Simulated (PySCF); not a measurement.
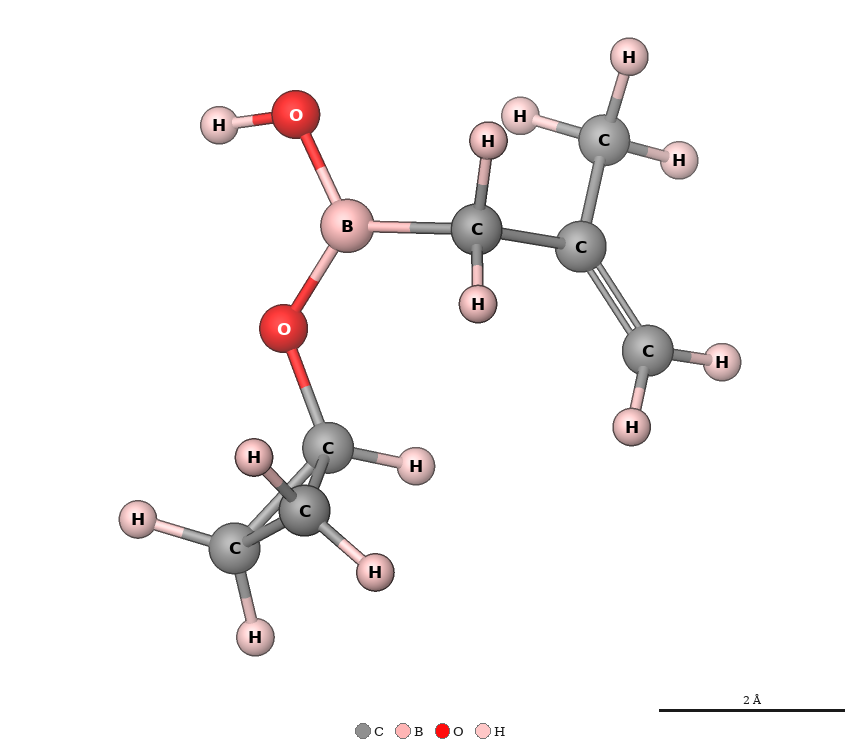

Atoms fade into the background with distance from the viewer. Computed geometry: PBE0-D3(BJ)/def2-SVP optimisation. No frequency run is at hand to confirm it as a minimum. Masses are those of the most abundant isotopes; constants are for the rigid equilibrium geometry.

What kind of rotor is it, and what are its rotational constants in GHz?

An asymmetric top (C1): A = 1.87, B = 0.906, C = 0.693 GHz. Ray's parameter κ is −0.64, nearer the prolate limit.

Timing: the PBE0-D3(BJ)/def2-SVP geometry optimisation behind this (23 atoms in its input) took 5.6 min (wall time) on one thread (processor not recorded).
